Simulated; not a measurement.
FeB3: single-point calculation

FeB3 (Fm-3m, 4 atoms in the cell), computed with DFT, PBE, plane waves, PAW, Ueff = 2 eV on Fe d, no spin polarisation.

The structure was made by a generator, so it may or may not be a known phase. Figures and captions count atoms from 1; the log counts them from 0 in places.

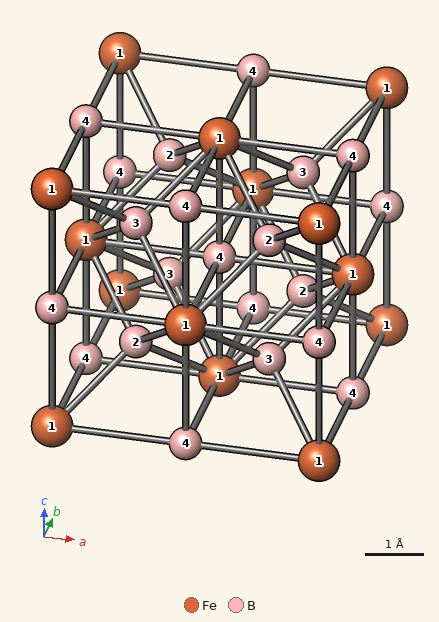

**Figure 1.** The structure as given in the input (ball-and-stick view of the cell 4 times as large as that of the calculation, set on its symmetry axes, seen at an oblique angle; atoms are numbered from 1 in the order of the input).

The input:
```yaml
crystal:
  lattice:
    - [0.0, 2.3910598622, 2.3910598622]
    - [2.3910598622, 0.0, 2.3910598622]
    - [2.3910598622, 2.3910598622, 0.0]
  atoms:
    - { symbol: Fe, position: [0.0, 0.0, 0.0] }
    - { symbol: B, position: [0.25, 0.25, 0.25] }
    - { symbol: B, position: [0.75, 0.75, 0.75] }
    - { symbol: B, position: [0.5, 0.5, 0.5] }
basis:
  ecutwfc: 420
kpoints:
  mp_grid: { grid: [24, 24, 24] }
hamiltonian:
  xc: pbe
  hubbard: { sites: [{ species: Fe, l: d, u_eff: 2.0 }], double_counting: amf }
scf:
  occupations: { method: gaussian, width: 0.1 }
output:
  forces: true
  eigenvalues: true
  stress: true
accuracy: medium
```

Command:
```bash
dft run input.yaml --threads 1 --pin off --max-ram 2560MiB --backend cpu --events-out ev --progress --plain --runs-dir out
```

Output:
```
Fe: projections on atomic orbitals take those of the free atom [Ne] 3s2 3p6 3d6 4s2, of charge +0.00 (hamiltonian.pseudopotentials.projection_atoms); the dataset's partial waves leave at most 1.1e-6 of an orbital's norm unspanned inside its sphere
B: projections on atomic orbitals take those of the free atom [He] 2s2 2p1, of charge +0.00 (hamiltonian.pseudopotentials.projection_atoms); the dataset's partial waves leave at most 3.0e-9 of an orbital's norm unspanned inside its sphere
Engine: dft, aarch64-unknown-linux-gnu
Pseudopotentials: kind: paw
Pseudopotential: Fe, paw, valence charge 16, recommended cutoff 420 eV (normal), Fe.paw
Pseudopotential: B, paw, valence charge 3, recommended cutoff 420 eV (normal), B.paw
Functional definition: PBE
  parameter kappa = 0.804
  parameter beta = 0.06672455060314922
  exchange = pbe_x(kappa = kappa, mu = beta*pi^2/3)
  correlation = pbe_c(beta = beta)
Crystal: 4 atoms, lattice volume = 27.340 Å³
Basis set: ecut = 420 eV, 531 PW (Γ), exchange–correlation on 48×48×48 points (8 copies of the dense FFT grid, shifted against one another)
Bands: 17, of which v1, the nominal top of the filled ones, is band 13 counted from 1 (12 counted from 0)
Symmetry: 48 space group operations
Space group: Fm-3m (ITA 225), of the structure as read, at distance tolerance 3.0e-5 Å
k-points: 413 of 13824
Non-local potential: Fe, projectors of the file, l = 0: 3, l = 1: 2, l = 2: 3, l = 3: 1
Non-local potential: B, projectors of the file, l = 0: 2, l = 1: 2, l = 2: 1
PAW form: soft (Blöchl's): semilocal exchange-correlation on the pseudo side does not see the compensation charge
PAW one-centre angular grid: Fe, 590 points (default); XC on 64 Gauss nodes
PAW one-centre angular grid: B, 110 points (default); XC on 64 Gauss nodes
Initial density: superposition of atomic densities (chi_scale 0.1, normalization cell, long waves kept (reshape's long-wave potential 0.00 eV rms))
Initial wavefunctions: pseudopotential atomic-orbital guess
Functional: x = pbe(κ = 0.804, μ = 0.2195149727645171), c = pbe(β = 0.06672455060314922)
SCF iter   1: F=—  HF=-4945.267994 eV  |F-HF|=—  |Δ(HF+E_count)|=         —  Δρ=8.36e-2  dr2=2.74e0  ethr=3.10e-3  ⟨swp⟩=4.2  Hψ=29733  notcnv=0
preconditioner: auto → Kerker (q_TF=auto, 2.688 Å⁻¹)  [metal: Δε(μ)=0.002 eV  Ē_g=8.709 eV  σ=0.100 eV  W_gap=0.01  n_scr=14 (ndim 8)  ℏωp=29.3 eV  f_vac=0.000  D(μ)=1.18/eV (n_scr^D=14)]
SCF iter   2: F=—  HF=-4945.263202 eV  |F-HF|=—  |Δ(HF+E_count)|=   4.79e-3  Δρ=1.55e-1  dr2=4.53e0  ethr=3.10e-3  ⟨swp⟩=2.8  Hψ=17355  notcnv=0  defer=109
SCF iter   3: F=—  HF=-4944.807679 eV  |F-HF|=—  |Δ(HF+E_count)|=   4.56e-1  Δρ=3.43e-2  dr2=1.87e-1  ethr=3.10e-3  ⟨swp⟩=2.2  Hψ=13619  notcnv=0  defer=110
SCF iter   4: F=—  HF=-4944.731756 eV  |F-HF|=—  |Δ(HF+E_count)|=   7.59e-2  Δρ=5.83e-3  dr2=7.27e-3  ethr=7.46e-4  ⟨swp⟩=2.1  Hψ=12698  notcnv=0  defer=101
SCF iter   5: F=—  HF=-4944.731259 eV  |F-HF|=—  |Δ(HF+E_count)|=   4.96e-4  Δρ=3.76e-3  dr2=2.55e-3  ethr=2.91e-5  ⟨swp⟩=1.2  Hψ=7820  notcnv=0  defer=101
SCF iter   6: F=—  HF=-4944.730954 eV  |F-HF|=—  |Δ(HF+E_count)|=   3.06e-4  Δρ=9.12e-4  dr2=2.06e-4  ethr=1.02e-5  ⟨swp⟩=2.1  Hψ=8743  notcnv=0  defer=101
SCF iter   7: F=—  HF=-4944.730941 eV  |F-HF|=—  |Δ(HF+E_count)|=   1.25e-5  Δρ=2.42e-4  dr2=1.70e-5  ethr=8.26e-7  ⟨swp⟩=1.1  Hψ=6968  notcnv=0  defer=101
SCF iter   8: F=—  HF=-4944.730942 eV  |F-HF|=—  |Δ(HF+E_count)|=   8.85e-7  Δρ=1.97e-5  dr2=5.24e-8  ethr=4.00e-10  ⟨swp⟩=5.1  Hψ=29282  notcnv=0
SCF iter   9: F=-4944.730942 eV  HF=-4944.730942 eV  |F-HF|=2.52e-9  |Δ(HF+E_count)|=  5.67e-10  Δρ=5.09e-6  dr2=3.83e-9  ethr=2.10e-10  ⟨swp⟩=2.1  Hψ=22691  notcnv=0
the search or the solves at the SCF's close seem to have found levels that the self-consistency loop had missed (the run counts 1). By its estimate they hold under 1e-12 electrons; where the run keeps them, the occupations were computed again with them
SCF 1 converged in 9 iterations: F = -4944.730942 eV  dr2 = 3.83e-9
  greatest PAW one-centre occupation: 1.001 electrons in one spin orbital (limit 2), on the Fe atom at site 0 (counted from 0), in its partial waves of l = 1
```

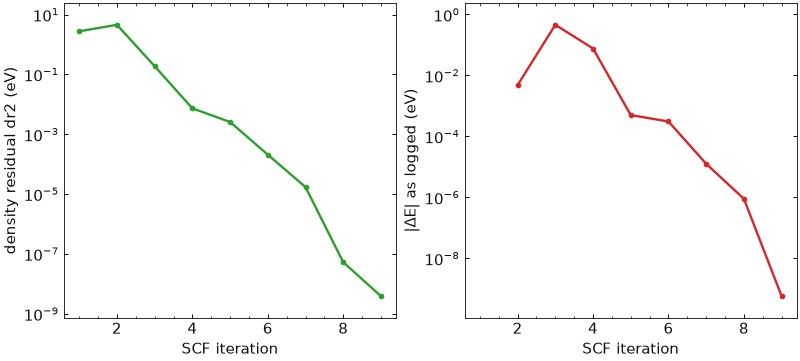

**Figure 2.** Convergence of the self-consistent field: density residual dr2 and size of the energy change against the SCF iteration. The residual falls almost steadily, with no more than small rises.

```
SCF converged after 9 iterations
Free energy (F): -4944.730942 eV
Harris-Foulkes:  -4944.730942 eV  (|F-HF|=2.52e-9)
Internal energy: -4944.723573 eV  (E = F + TS)
E sigma→0 (E₀):  -4944.727257 eV
Entropy (-TS):   -0.007369 eV (-1.842 meV/atom)
Fermi energy:    17.313907 eV
--- Per-component energies (eV) ---
  E_band       = -153.247908
  E_kinetic    = 507.411803
  E_local      = -2597.456072  (includes V_loc(G=0)·N_el)
  E_nonlocal   = 245.233904
  E_hartree    = 1133.222588
  E_xc         = -217.202279
  E_vxc        = -270.504174  (∫ρ·V_xc dr)
  E_hubbard    = -0.000417  (on-site DFT+U / exact-exchange correction)
  E_vhub       = -0.000834  (the Hubbard potential's part of the band-sum identity)
  E_paw        = -1600.113666  (= ΣΔE_a)
  E_vpaw       = -304.380014  (= ΣTr[D̂ρ^β])
  E_aug_tail   = 0.000753  (compensation charges beyond the density's cutoff)
  E_ewald      = -2415.820188
  E_smearing   = -0.007369  (= −TS)
  E_closure    = -0.000000  (closes the sum)
  Σ components = -4944.730942   (vs F -4944.730942, Δ=0.00e0)
DFT+U double counting: amf (around mean field; hamiltonian.hubbard.double_counting)
--- Forces (eV/Å), atoms counted from 1 ---
  atom   1  Fe    -0.00000000     0.00000000    -0.00000000
  atom   2  B      0.00000000    -0.00000000    -0.00000000
  atom   3  B     -0.00000000    -0.00000000     0.00000000
  atom   4  B      0.00000000    -0.00000000     0.00000000
  max |Σ_I F_I| component: 5.44e-17 eV/Å
--- Stress (GPa, compression-positive) ---
        0.011228      -0.000000      -0.000000
        0.000000       0.011228       0.000000
        0.000000       0.000000       0.011228
  P = ⅓ Tr σ = 0.0112 GPa (0.112 kbar)
--- Band table (eV; the first three rows and the last of 413) ---
  k-point 0: bands = ["-69.6119", "-35.7584", "-35.7584", "-35.7584", "0.8555", "11.5847", "11.5847", "11.5847", "15.3747", "15.3747", "15.9674", "15.9674", "15.9674", "18.4981", "21.5505", "21.5505", "21.5505"]
  k-point 1: bands = ["-69.6119", "-35.7589", "-35.7585", "-35.7585", "0.8853", "11.4790", "11.5877", "11.5877", "15.1403", "15.1403", "15.9823", "16.2375", "16.2375", "18.5511", "21.1008", "21.3915", "21.3915"]
  k-point 2: bands = ["-69.6118", "-35.7601", "-35.7587", "-35.7587", "0.9747", "11.1813", "11.5941", "11.5941", "14.7892", "14.7892", "16.0096", "16.6967", "16.6967", "18.7012", "20.4478", "21.0409", "21.0409"]
  k-point 412: bands = ["-69.6098", "-35.7756", "-35.7756", "-35.7690", "6.3568", "7.2383", "7.2383", "8.6735", "14.0463", "14.0463", "15.4210", "15.9712", "17.0891", "21.2741", "21.2741", "21.4035", "22.9684"]
Occupation matrices written to [file]
```

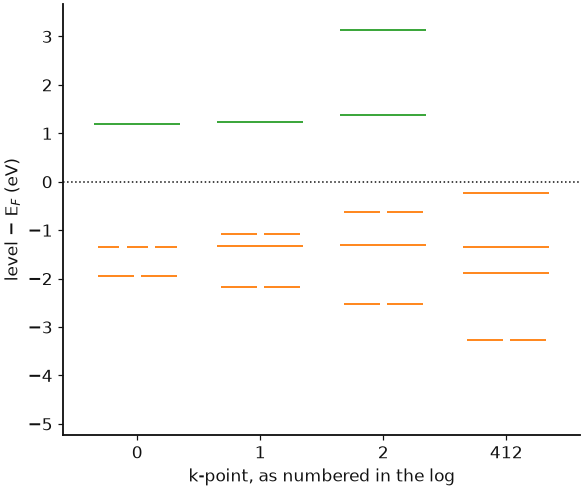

**Figure 3.** Kohn–Sham levels near the Fermi level (dotted) at the few k-points that the log prints; levels within 0.02 eV of each other stand side by side. The system is metallic on the full mesh.

Results in brief:

| quantity | value |
| --- | --- |
| outcome | converged |
| space group (tolerance 0.01 Å) | Fm-3m (225) |
| electrons treated | 25 |
| free energy | −4944.7309 eV |
| Fermi energy | 17.314 eV |
| gap on the k-point mesh | none (metallic) |
| pressure | 0.01 GPa |
| largest force (length of the vector) | under 0.001 eV/Å |
| hardware | 1 thread of Arm Neoverse N1, 98 GiB of memory available, shared host |
| wall time | 44 s |
| peak memory | 0.54 GiB |

Settings chosen away from the usual ones: hamiltonian.hubbard set to {"sites": [{"species": "Fe", "l": "d", "u_eff": 2.0}], "double_counting": "amf"}; kpoints.mp_grid.grid set to [24, 24, 24] (from [16, 16, 16]); accuracy set to medium. The run has no spin polarisation, so a magnetic state may lie lower.
